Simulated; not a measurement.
**LuAs: one candidate of a structure search**

The task: take a trial cell of LuAs to zero force and stress.

Method: DFT PBE, scalar-relativistic, plane waves, PAW.

### Step 1. The system as given

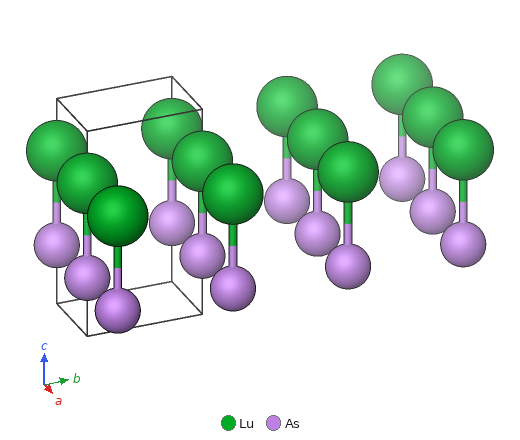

The starting structure, seen slightly off an axis (lutetium green, arsenic purple). 2×3×1 cells are drawn. Atoms on the faces are drawn again on the opposite ones.

Coordinates:

```xyz
2
Lattice="3.5245 0.0000 0.0000 -1.7622 3.0523 0.0000 0.0000 0.0000 4.8189" Properties=species:S:1:pos:R:3 pbc="T T T"
Lu    0.0000    0.0000    3.5927
As    0.0000    0.0000    1.3742
```

A structure generator made this guess: random cell by space group and Wyckoff sites (P6mm, No. 183). The dimensions are guesses.

### Step 2. The guess as it stands, on a coarse mesh

input.yaml

```yaml
crystal:
  lattice:
    - [3.52449222, 0.0, 0.0]
    - [-1.76224611, 3.0522998, 0.0]
    - [0.0, 0.0, 4.81889325]
  atoms:
    - { symbol: Lu, position: [0.0, 0.0, 0.74555259] }
    - { symbol: As, position: [0.0, 0.0, 0.28516989] }
basis:
  ecutwfc: 420
kpoints:
  mp_grid: { grid: [6, 6, 4] }
hamiltonian:
  xc: pbe
scf:
  occupations: { method: gaussian, width: 0.1 }
  lower_state_search: "off"
output:
  forces: true
  stress: true
  eigenvalues: true
```

The run is started by

```console
dft run input.yaml --threads 1 --pin off --max-ram 2048MiB --backend cpu --events-out ev --progress --plain --runs-dir out
```

The program printed, shortened:

```text
Warning: RAYON_NUM_THREADS=1 ignored (pool sized by the plan → 1); use --threads N
[...]
Pseudopotentials: kind: paw
Pseudopotential: Lu, paw, valence charge 25, recommended cutoff 420 eV (normal), Lu.paw
Pseudopotential: As, paw, valence charge 15, recommended cutoff 420 eV (normal), As.paw
Functional definition: PBE
[...]
Crystal: 2 atoms, lattice volume = 51.841 Å³
Basis set: ecut = 420 eV, 983 PW (Γ), exchange–correlation on 48×48×72 points (8 copies of the dense FFT grid, shifted against one another)
Bands: 24, of which v1, the nominal top of the filled ones, is band 20 counted from 1 (19 counted from 0)
Symmetry: 12 space group operations
Space group: P6mm (ITA 183), of the structure as read, at distance tolerance 3.7e-5 Å
k-points: 21 of 144 (time reversal used)
[...]
SCF iter   1: F=—  HF=-19586.518522 eV  |F-HF|=—  |Δ(HF+E_count)|=         —  Δρ=4.05e-3  dr2=7.27e-3  ethr=1.77e-3  ⟨swp⟩=5.7  Hψ=2618  notcnv=0
[...]
SCF iter   8: F=-19586.514759 eV  HF=-19586.514759 eV  |F-HF|=7.09e-9  |Δ(HF+E_count)|=   2.45e-7  Δρ=1.40e-5  dr2=8.27e-8  ethr=2.50e-10  ⟨swp⟩=8.1  Hψ=3675  notcnv=0
[...]
SCF converged after 8 iterations
Free energy (F): -19586.514759 eV
[...]
E sigma→0 (E₀):  -19586.504878 eV
Entropy (-TS):   -0.019763 eV (-9.881 meV/atom)
Fermi energy:    11.530608 eV
[...]
--- Forces (eV/Å), atoms counted from 1 ---
  atom   1  Lu    -0.00000000     0.00000000     6.22593656
  atom   2  As     0.00000000     0.00000000    -6.22609035
[...]
--- Stress (GPa, compression-positive) ---
       -2.382989      -0.000000       0.000000
        0.000000      -2.382989      -0.000000
        0.000000      -0.000000      59.214952
  P = ⅓ Tr σ = 18.1497 GPa (181.497 kbar)
--- Band table (eV; the first three rows and the last of 21) ---
  k-point 0: bands = ["-44.3908", "-23.7498", "-23.7498", "-23.7495", "-23.7131", "-23.7131", "-15.3864", "-14.9898", "-14.9898", "-0.1647", "6.7090", "6.7196", "6.7900", "6.7900", "6.7940", "6.7940", "6.8113", "8.7089", "10.2044", "13.4905", "13.4905", "14.0911", "14.0911", "15.8962"]
[...]
```

Run time: 1.7 s. Hardware: 1 thread of AMD EPYC 9R14 (Zen 4), shared host; peak memory 0.4 GiB.

Read-out: pressure 18.1 GPa, largest force 6.23 eV/Å, gap on this mesh none (metal). A guess like this is first relaxed loosely on the coarse mesh.

### Step 3. Coarse relaxation

input.yaml, as its differences from that of step 2:

```diff
@@ -21 +21,6 @@
   eigenvalues: true
+relax:
+  adjacent_minimum: "off"
+  f_tol: 0.04
+  max_steps: 70
+  cell: { stress_tol: 0.4 }
```

The run is started by

```console
dft run input.yaml --threads 1 --pin off --max-ram 2048MiB --backend cpu --events-out ev --progress --plain --runs-dir out
```

The program printed:

```text
Warning: RAYON_NUM_THREADS=1 ignored (pool sized by the plan → 1); use --threads N
Engine: dft, x86_64-unknown-linux-gnu
[... 4 set-up lines as earlier in the session ...]
  parameter kappa = 0.804
  parameter beta = 0.06672455060314922
  exchange = pbe_x(kappa = kappa, mu = beta*pi^2/3)
  correlation = pbe_c(beta = beta)
Crystal: 2 atoms, lattice volume = 51.841 Å³
Basis set: ecut = 420 eV, 983 PW (Γ), exchange–correlation on 48×48×72 points (8 copies of the dense FFT grid, shifted against one another)
Bands: 24, of which v1, the nominal top of the filled ones, is band 20 counted from 1 (19 counted from 0)
[... 2 set-up lines as earlier in the session ...]
k-points: 21 of 144 (time reversal used)
Non-local potential: Lu, projectors of the file, l = 0: 3, l = 1: 2, l = 2: 2, l = 3: 3
Non-local potential: As, projectors of the file, l = 0: 2, l = 1: 2, l = 2: 3, l = 3: 1
PAW form: soft (Blöchl's): semilocal exchange-correlation on the pseudo side does not see the compensation charge
PAW one-centre angular grid: Lu, 590 points (default); XC on 64 Gauss nodes
PAW one-centre angular grid: As, 590 points (default); XC on 64 Gauss nodes
Initial density: superposition of atomic densities (neutral atoms: chi_scale 0, normalization atom), corrected by the library's trained network
Initial wavefunctions: pseudopotential atomic-orbital guess
Functional: x = pbe(κ = 0.804, μ = 0.2195149727645171), c = pbe(β = 0.06672455060314922)
SCF iter   1: F=—  HF=-19586.518522 eV  |F-HF|=—  |Δ(HF+E_count)|=         —  Δρ=4.05e-3  dr2=7.27e-3  ethr=1.77e-3  ⟨swp⟩=5.7  Hψ=2618  notcnv=0
preconditioner: auto → Kerker (q_TF=auto, 2.613 Å⁻¹)  [metal: Δε(μ)=0.064 eV  Ē_g=11.756 eV  σ=0.100 eV  W_gap=0.32  n_scr=22 (ndim 8)  ℏωp=27.3 eV  f_vac=0.000  D(μ)=3.96/eV (n_scr^D=40)]
SCF iter   2: F=—  HF=-19586.515421 eV  |F-HF|=—  |Δ(HF+E_count)|=   3.10e-3  Δρ=2.18e-3  dr2=2.85e-3  ethr=1.82e-5  ⟨swp⟩=2.4  Hψ=1132  notcnv=0
SCF iter   3: F=—  HF=-19586.515497 eV  |F-HF|=—  |Δ(HF+E_count)|=   7.65e-5  Δρ=1.45e-3  dr2=7.55e-4  ethr=7.13e-6  ⟨swp⟩=2.2  Hψ=952  notcnv=0
SCF iter   4: F=—  HF=-19586.514783 eV  |F-HF|=—  |Δ(HF+E_count)|=   7.15e-4  Δρ=6.29e-4  dr2=2.05e-4  ethr=1.89e-6  ⟨swp⟩=3.0  Hψ=1124  notcnv=0
SCF iter   5: F=—  HF=-19586.514766 eV  |F-HF|=—  |Δ(HF+E_count)|=   1.65e-5  Δρ=1.98e-4  dr2=2.59e-5  ethr=5.13e-7  ⟨swp⟩=2.1  Hψ=952  notcnv=0  defer=3
SCF iter   6: F=—  HF=-19586.514758 eV  |F-HF|=—  |Δ(HF+E_count)|=   8.24e-6  Δρ=1.06e-4  dr2=4.61e-6  ethr=6.48e-8  ⟨swp⟩=2.2  Hψ=897  notcnv=0  defer=3
SCF iter   7: F=—  HF=-19586.514759 eV  |F-HF|=—  |Δ(HF+E_count)|=   1.64e-6  Δρ=2.90e-5  dr2=7.49e-7  ethr=1.15e-8  ⟨swp⟩=2.2  Hψ=945  notcnv=0  defer=3
SCF iter   8: F=-19586.514759 eV  HF=-19586.514759 eV  |F-HF|=7.09e-9  |Δ(HF+E_count)|=   2.45e-7  Δρ=1.40e-5  dr2=8.27e-8  ethr=2.50e-10  ⟨swp⟩=8.1  Hψ=3675  notcnv=0
SCF 1 converged in 8 iterations: F = -19586.514759 eV  dr2 = 8.27e-8
relax step   1: F+E_penalty+E_count = -19586.51475922 eV  Δ(F+E_penalty+E_count) = +0.000e0 eV  max|allowed force component| = 6.226e0 eV/Å  Δτ_max = 0.0000 Å  P = +18.150 GPa  Ω = 51.841 Å³  (8 SCF iters, dr2 threshold 1.00e-7 eV, accepted)
Crystal: 2 atoms, lattice volume = 53.904 Å³
Basis set: ecut = 420 eV, 1043 PW (Γ), exchange–correlation on 48×48×72 points (8 copies of the dense FFT grid, shifted against one another)
Initial density: handed on by an earlier stage of this run
Initial wavefunctions: those handed on with the density
iter 1 solved again at ethr=7.06e-4 eV; its pass at ethr=3.10e-3 eV (dr2=2.82e-1 eV) is discarded
SCF iter   1: F=—  HF=-19587.788414 eV  |F-HF|=—  |Δ(HF+E_count)|=         —  Δρ=1.43e-2  dr2=2.76e-1  ethr=7.06e-4  ⟨swp⟩=2.0  Hψ=3919  notcnv=0
preconditioner: auto → Kerker (q_TF=auto, 2.596 Å⁻¹)  [metal: Δε(μ)=0.037 eV  Ē_g=6.900 eV  σ=0.100 eV  W_gap=0.21  n_scr=22 (ndim 8)  ℏωp=23.7 eV  f_vac=0.000  D(μ)=2.52/eV (n_scr^D=22)]
SCF iter   2: F=—  HF=-19587.748870 eV  |F-HF|=—  |Δ(HF+E_count)|=   3.95e-2  Δρ=9.08e-3  dr2=1.36e-1  ethr=6.91e-4  ⟨swp⟩=3.0  Hψ=715  notcnv=0
SCF iter   3: F=—  HF=-19587.728570 eV  |F-HF|=—  |Δ(HF+E_count)|=   2.03e-2  Δρ=3.65e-3  dr2=5.82e-3  ethr=3.40e-4  ⟨swp⟩=3.0  Hψ=1045  notcnv=0  defer=4
SCF iter   4: F=—  HF=-19587.723171 eV  |F-HF|=—  |Δ(HF+E_count)|=   5.40e-3  Δρ=3.06e-3  dr2=5.13e-3  ethr=1.45e-5  ⟨swp⟩=3.1  Hψ=1372  notcnv=0  defer=4
SCF iter   5: F=—  HF=-19587.721596 eV  |F-HF|=—  |Δ(HF+E_count)|=   1.57e-3  Δρ=9.77e-4  dr2=1.81e-3  ethr=1.28e-5  ⟨swp⟩=2.9  Hψ=1271  notcnv=0  defer=4
SCF iter   6: F=—  HF=-19587.721290 eV  |F-HF|=—  |Δ(HF+E_count)|=   3.06e-4  Δρ=6.45e-4  dr2=5.73e-4  ethr=4.53e-6  ⟨swp⟩=2.2  Hψ=720  notcnv=0  defer=4
SCF iter   7: F=—  HF=-19587.721204 eV  |F-HF|=—  |Δ(HF+E_count)|=   8.60e-5  Δρ=2.36e-4  dr2=3.62e-5  ethr=1.43e-6  ⟨swp⟩=2.4  Hψ=944  notcnv=0  defer=4
SCF iter   8: F=—  HF=-19587.721183 eV  |F-HF|=—  |Δ(HF+E_count)|=   2.14e-5  Δρ=8.32e-5  dr2=4.90e-6  ethr=9.06e-8  ⟨swp⟩=3.0  Hψ=1202  notcnv=0  defer=4
SCF iter   9: F=—  HF=-19587.721183 eV  |F-HF|=—  |Δ(HF+E_count)|=   8.20e-8  Δρ=3.62e-5  dr2=8.35e-7  ethr=1.23e-8  ⟨swp⟩=3.3  Hψ=1127  notcnv=0  defer=4
SCF iter  10: F=—  HF=-19587.721183 eV  |F-HF|=—  |Δ(HF+E_count)|=   1.42e-7  Δρ=1.88e-5  dr2=1.65e-7  ethr=5.00e-10  ⟨swp⟩=10.6  Hψ=3454  notcnv=0
SCF iter  11: F=-19587.721183 eV  HF=-19587.721183 eV  |F-HF|=9.67e-9  |Δ(HF+E_count)|=   6.21e-8  Δρ=3.54e-6  dr2=7.06e-9  ethr=4.12e-10  ⟨swp⟩=6.6  Hψ=2573  notcnv=0
SCF 2 converged in 11 iterations: F = -19587.721183 eV  dr2 = 7.06e-9
relax step   2: F+E_penalty+E_count = -19587.72118287 eV  Δ(F+E_penalty+E_count) = -1.206e0 eV  max|allowed force component| = 1.592e-1 eV/Å  Δτ_max = 0.0919 Å  P = +7.413 GPa  Ω = 53.904 Å³  energy of the carried Pulay correction = -5.520e-4 eV  (11 SCF iters, dr2 threshold 2.00e-7 eV, accepted)
Crystal: 2 atoms, lattice volume = 50.975 Å³
Basis set: ecut = 420 eV, 989 PW (Γ), exchange–correlation on 48×48×72 points (8 copies of the dense FFT grid, shifted against one another)
iter 1 solved again at ethr=1.93e-3 eV; its pass at ethr=3.10e-3 eV (dr2=7.70e-1 eV) is discarded
SCF iter   1: F=—  HF=-19588.292051 eV  |F-HF|=—  |Δ(HF+E_count)|=         —  Δρ=1.76e-2  dr2=7.69e-1  ethr=1.93e-3  ⟨swp⟩=1.4  Hψ=4232  notcnv=0
preconditioner: auto → Kerker (q_TF=auto, 2.620 Å⁻¹)  [metal: Δε(μ)=0.029 eV  Ē_g=6.950 eV  σ=0.100 eV  W_gap=0.16  n_scr=22 (ndim 8)  ℏωp=24.4 eV  f_vac=0.000  D(μ)=3.09/eV (n_scr^D=34)]
SCF iter   2: F=—  HF=-19588.192594 eV  |F-HF|=—  |Δ(HF+E_count)|=   9.95e-2  Δρ=9.59e-3  dr2=2.44e-1  ethr=1.92e-3  ⟨swp⟩=2.9  Hψ=742  notcnv=0
SCF iter   3: F=—  HF=-19588.162389 eV  |F-HF|=—  |Δ(HF+E_count)|=   3.02e-2  Δρ=3.69e-3  dr2=9.45e-3  ethr=6.09e-4  ⟨swp⟩=3.2  Hψ=1086  notcnv=0  defer=4
SCF iter   4: F=—  HF=-19588.149485 eV  |F-HF|=—  |Δ(HF+E_count)|=   1.29e-2  Δρ=2.74e-3  dr2=3.84e-3  ethr=2.36e-5  ⟨swp⟩=3.5  Hψ=1405  notcnv=0  defer=4
SCF iter   5: F=—  HF=-19588.148969 eV  |F-HF|=—  |Δ(HF+E_count)|=   5.16e-4  Δρ=8.71e-4  dr2=8.51e-4  ethr=9.60e-6  ⟨swp⟩=3.0  Hψ=1232  notcnv=0  defer=3
SCF iter   6: F=—  HF=-19588.148674 eV  |F-HF|=—  |Δ(HF+E_count)|=   2.95e-4  Δρ=3.05e-4  dr2=6.39e-5  ethr=2.13e-6  ⟨swp⟩=3.1  Hψ=1208  notcnv=0  defer=3
SCF iter   7: F=—  HF=-19588.148686 eV  |F-HF|=—  |Δ(HF+E_count)|=   1.16e-5  Δρ=1.90e-4  dr2=2.27e-5  ethr=1.60e-7  ⟨swp⟩=3.0  Hψ=1313  notcnv=0  defer=3
SCF iter   8: F=—  HF=-19588.148678 eV  |F-HF|=—  |Δ(HF+E_count)|=   7.60e-6  Δρ=1.13e-4  dr2=6.07e-6  ethr=5.67e-8  ⟨swp⟩=2.4  Hψ=904  notcnv=0  defer=3
SCF iter   9: F=—  HF=-19588.148676 eV  |F-HF|=—  |Δ(HF+E_count)|=   2.53e-6  Δρ=3.80e-5  dr2=4.70e-7  ethr=1.52e-8  ⟨swp⟩=3.0  Hψ=1231  notcnv=0  defer=3
SCF iter  10: F=-19588.148675 eV  HF=-19588.148676 eV  |F-HF|=5.65e-8  |Δ(HF+E_count)|=   4.57e-8  Δρ=7.89e-6  dr2=3.34e-8  ethr=5.00e-10  ⟨swp⟩=12.0  Hψ=3771  notcnv=0
SCF 3 converged in 10 iterations: F = -19588.148675 eV  dr2 = 3.34e-8
relax step   3: F+E_penalty+E_count = -19588.14867549 eV  Δ(F+E_penalty+E_count) = -4.275e-1 eV  max|allowed force component| = 9.694e-3 eV/Å  Δτ_max = 0.0039 Å  P = +4.745 GPa  Ω = 50.975 Å³  energy of the carried Pulay correction = +2.382e-4 eV  (10 SCF iters, dr2 threshold 2.00e-7 eV, accepted)
[... 14 lines left out ...]
relax step   4: F+E_penalty+E_count = -19588.29101190 eV  Δ(F+E_penalty+E_count) = -1.423e-1 eV  max|allowed force component| = 1.837e-2 eV/Å  Δτ_max = 0.0012 Å  P = +1.826 GPa  Ω = 50.849 Å³  energy of the carried Pulay correction = +2.734e-4 eV  (9 SCF iters, dr2 threshold 2.00e-7 eV, accepted)
[... 14 lines left out ...]
relax step   5: F+E_penalty+E_count = -19588.30376662 eV  Δ(F+E_penalty+E_count) = -1.275e-2 eV  max|allowed force component| = 4.040e-2 eV/Å  Δτ_max = 0.0014 Å  P = -0.104 GPa  Ω = 52.269 Å³  energy of the carried Pulay correction = -1.163e-4 eV  (8 SCF iters, dr2 threshold 2.00e-7 eV, accepted)
[... 12 lines left out ...]
relax step   6: F+E_penalty+E_count = -19588.30453540 eV  Δ(F+E_penalty+E_count) = -7.688e-4 eV  max|allowed force component| = 5.555e-4 eV/Å  Δτ_max = 0.0023 Å  P = +0.031 GPa  Ω = 51.915 Å³  energy of the carried Pulay correction = -2.021e-5 eV  (8 SCF iters, dr2 threshold 2.00e-7 eV, accepted)
Basis set: ecut = 420 eV, 1051 PW (Γ), exchange–correlation on 48×48×80 points (8 copies of the dense FFT grid, shifted against one another)
Initial wavefunctions: pseudopotential atomic-orbital guess (no wavefunctions were taken with the density)
iter 1 solved again at ethr=8.73e-8 eV; its pass at ethr=3.10e-3 eV (dr2=3.49e-5 eV) is discarded
SCF iter   1: F=—  HF=-19588.308701 eV  |F-HF|=—  |Δ(HF+E_count)|=         —  Δρ=3.90e-4  dr2=9.34e-6  ethr=8.73e-8  ⟨swp⟩=5.2  Hψ=4518  notcnv=0
preconditioner: auto → Resta (q_TF=auto, 2.612 Å⁻¹)  ε∞=13.5  [insulator: Δε(μ)=0.157 eV  Ē_g=6.832 eV  σ=0.100 eV  W_gap=0.52  n_scr=22 (ndim 8)  ℏωp=24.2 eV  f_vac=0.000  D(μ)=1.95/eV (n_scr^D=22)  ε∞_Penn≈13.5]
SCF iter   2: F=—  HF=-19588.308758 eV  |F-HF|=—  |Δ(HF+E_count)|=   5.70e-5  Δρ=2.17e-4  dr2=3.33e-6  ethr=2.34e-8  ⟨swp⟩=2.1  Hψ=900  notcnv=0
SCF iter   3: F=—  HF=-19588.308778 eV  |F-HF|=—  |Δ(HF+E_count)|=   1.94e-5  Δρ=6.90e-5  dr2=7.49e-7  ethr=8.33e-9  ⟨swp⟩=2.0  Hψ=922  notcnv=0
SCF iter   4: F=—  HF=-19588.308778 eV  |F-HF|=—  |Δ(HF+E_count)|=   7.74e-7  Δρ=1.22e-5  dr2=3.76e-8  ethr=1.87e-9  ⟨swp⟩=3.1  Hψ=1179  notcnv=0
SCF iter   5: F=—  HF=-19588.308778 eV  |F-HF|=—  |Δ(HF+E_count)|=   1.83e-7  Δρ=7.07e-6  dr2=1.55e-8  ethr=9.39e-11  ⟨swp⟩=3.0  Hψ=1160  notcnv=0
SCF iter   6: F=—  HF=-19588.308778 eV  |F-HF|=—  |Δ(HF+E_count)|=   2.98e-8  Δρ=1.64e-6  dr2=8.17e-10  ethr=3.20e-12  ⟨swp⟩=6.0  Hψ=3359  notcnv=0
SCF iter   7: F=-19588.308778 eV  HF=-19588.308778 eV  |F-HF|=2.91e-11  |Δ(HF+E_count)|=  9.50e-10  Δρ=4.51e-7  dr2=6.90e-11  ethr=2.04e-12  ⟨swp⟩=5.8  Hψ=2387  notcnv=0
SCF 7 converged in 7 iterations: F = -19588.308778 eV  dr2 = 6.90e-11
relax step   7: F+E_penalty+E_count = -19588.30877824 eV  Δ(F+E_penalty+E_count) = -4.243e-3 eV  max|allowed force component| = 5.157e-4 eV/Å  Δτ_max = 0.0000 Å  P = +0.136 GPa  Ω = 51.915 Å³  stress off target by 1.61e-1 GPa  SCF on the basis re-selected at this cell (its energy is not comparable with the rows above)  (7 SCF iters)
basis re-selected at this cell: Δ(F+E_penalty+E_count) = -4.243e-3 eV, ΔP = +0.105 GPa vs the last step (what re-selecting the basis moved, of the pressure what is left beyond the Pulay correction that the steps carried, after the strain that the cell walked since its last selection, with what the two solves' SCF thresholds leave and, on support functions, any second-order correction that the steps lacked; it is no measure of the basis error at this ecutwfc). The dense FFT grid was sized anew with the basis: this SCF ran on 24×24×40 points, the steps before it on 24×24×36, so part of this shift can come from that change (see relax.cell in the input reference). This SCF's stress stands 1.61e-1 GPa from its target on what of the cell is left free (relax.cell.stress_tol is 4.00e-1 GPa) and its largest allowed force component is 5.16e-4 eV/Å (relax.f_tol is 4.00e-2 eV/Å): within both
SCF converged after 7 iterations
Free energy (F): -19588.308778 eV
Harris-Foulkes:  -19588.308778 eV  (|F-HF|=2.91e-11)
Internal energy: -19588.299026 eV  (E = F + TS)
E sigma→0 (E₀):  -19588.303902 eV
Entropy (-TS):   -0.009752 eV (-4.876 meV/atom)
Fermi energy:    11.990401 eV
--- Per-component energies (eV) ---
  E_band       = -258.467931
  E_kinetic    = 521.115376
  E_local      = -8730.478967  (includes V_loc(G=0)·N_el)
  E_nonlocal   = -94.115286
  E_hartree    = 3898.558849
  E_xc         = -296.936949
  E_vxc        = -336.871306  (∫ρ·V_xc dr)
  E_paw        = -9209.009218  (= ΣΔE_a)
  E_vpaw       = 584.764403  (= ΣTr[D̂ρ^β])
  E_aug_tail   = 0.000039  (compensation charges beyond the density's cutoff)
  E_ewald      = -5677.432871
  E_smearing   = -0.009752  (= −TS)
  E_closure    = -0.000000  (closes the sum)
  Σ components = -19588.308778   (vs F -19588.308778, Δ=0.00e0)
--- Forces (eV/Å), atoms counted from 1 ---
  atom   1  Lu    -0.00000000     0.00000000     0.00051615
  atom   2  As     0.00000000    -0.00000000    -0.00051523
  max |Σ_I F_I| component: 9.21e-7 eV/Å
--- Stress (GPa, compression-positive) ---
        0.161013       0.000000      -0.000000
        0.000000       0.161013       0.000000
       -0.000000       0.000000       0.085413
  P = ⅓ Tr σ = 0.1358 GPa (1.358 kbar)
--- Band table (eV; the first three rows and the last of 21) ---
  k-point 0: bands = ["-44.3036", "-23.9060", "-23.9060", "-23.7386", "-23.7386", "-23.7026", "-15.0363", "-14.7140", "-14.7140", "-0.2332", "6.8076", "6.9115", "6.9143", "6.9143", "6.9698", "6.9826", "6.9826", "7.9905", "8.6214", "14.4712", "14.4712", "14.8046", "15.2766", "15.2766"]
  k-point 1: bands = ["-44.3036", "-23.9060", "-23.9060", "-23.7386", "-23.7386", "-23.7035", "-15.0371", "-14.7139", "-14.7139", "-0.0852", "6.7320", "6.8076", "6.9142", "6.9142", "6.9698", "6.9768", "6.9839", "6.9839", "9.4458", "14.4804", "14.4804", "14.9229", "14.9229", "15.4208"]
  k-point 2: bands = ["-44.3036", "-23.9060", "-23.9060", "-23.7386", "-23.7386", "-23.7043", "-15.0379", "-14.7137", "-14.7137", "0.0782", "6.0752", "6.8076", "6.9141", "6.9141", "6.9352", "6.9698", "6.9851", "6.9851", "9.7703", "14.4896", "14.4896", "14.6785", "14.6785", "15.9336"]
  k-point 20: bands = ["-44.2565", "-23.8989", "-23.8989", "-23.7423", "-23.7423", "-23.6963", "-15.1630", "-15.1630", "-14.9264", "2.7155", "6.8417", "6.9196", "6.9196", "6.9350", "6.9407", "6.9407", "7.0124", "8.8155", "8.8155", "9.5718", "12.3818", "12.3818", "14.8730", "14.8730"]
--- Relaxed structure (6 steps of the walk, 6 accepted, 1 SCFs on fresh bases) ---
  F+E_penalty+E_count = -19588.30877824 eV   max|allowed force component| = 5.157e-4 eV/Å   (the final SCF, on the basis selected at the relaxed cell)
  cell:  # Å, volume = 51.9148 Å³
    - [3.266463451799945, -4.854547530111323e-34, 1.2136368825278302e-33]
    - [-1.6332317258999725, 2.828840329792159, 3.912655155063146e-33]
    - [-3.3187115840537226e-34, 2.654969267242978e-33, 5.618303880195817]
  atoms:
    - { symbol: Lu, position: [-1.2346510786881223e-35, 2.629069432922081e-36, 0.7653547675670256] }
    - { symbol: As, position: [1.2346510786881223e-35, -2.629069432922124e-36, 0.2653677124329745] }
```

Wall time 15 s (1 thread of AMD EPYC 9R14 (Zen 4), shared host); peak memory 0.43 GiB.

Step by step:

| step | E - E(step 1) (eV/cell) | largest force component (eV/Å) | pressure (GPa) | volume (Å³) |
| --- | --- | --- | --- | --- |
| 1 | 0.0000 | 6.2260 | 18.15 | 51.84 |
| 2 | -1.2064 | 0.1592 | 7.41 | 53.90 |
| 3 | -1.6339 | 0.0097 | 4.75 | 50.97 |
| 4 | -1.7763 | 0.0184 | 1.83 | 50.85 |
| 5 | -1.7890 | 0.0404 | -0.10 | 52.27 |
| 6 | -1.7898 | 0.0006 | 0.03 | 51.91 |
| 7 | -1.7940 | 0.0005 | 0.14 | 51.91 |

Step 1 is the start. Step 7 repeats the geometry before it on a plane-wave basis chosen anew for that cell, so its energy need not be comparable with the rows above.

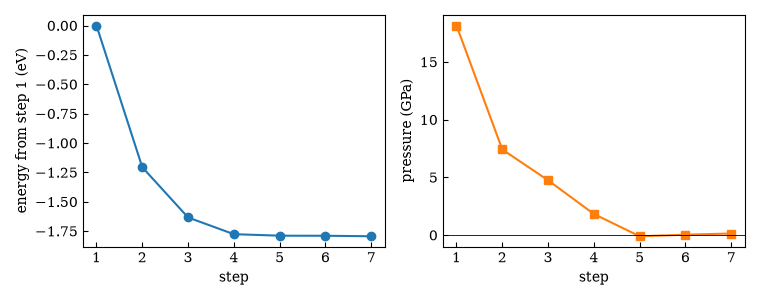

Energy and pressure along the relaxation.

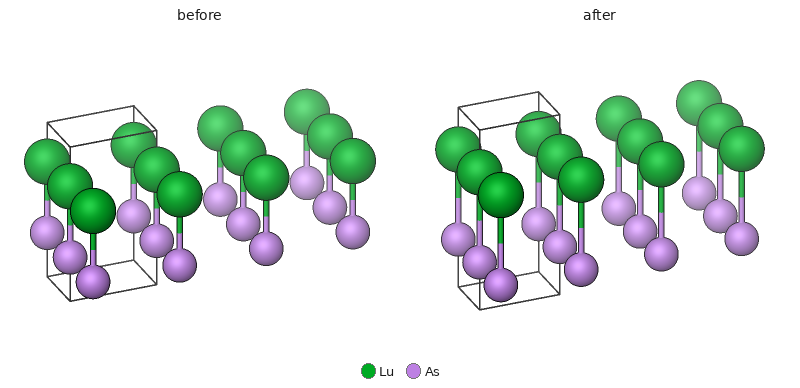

Before and after, at one scale.

|  | before | after | change |
| --- | --- | --- | --- |
| a (Å) | 3.524 | 3.266 | -7.3 % |
| b (Å) | 3.524 | 3.266 | -7.3 % |
| c (Å) | 4.819 | 5.618 | +16.6 % |
| volume (Å³/atom) | 25.92 | 25.96 | +0.1 % |
| shortest distance (Å) | 2.219 | 2.809 | +26.6 % |
| space group (0.01 Å) | P6mm | P6/mmm | changed |

(Part 1 of 2 ends here.)
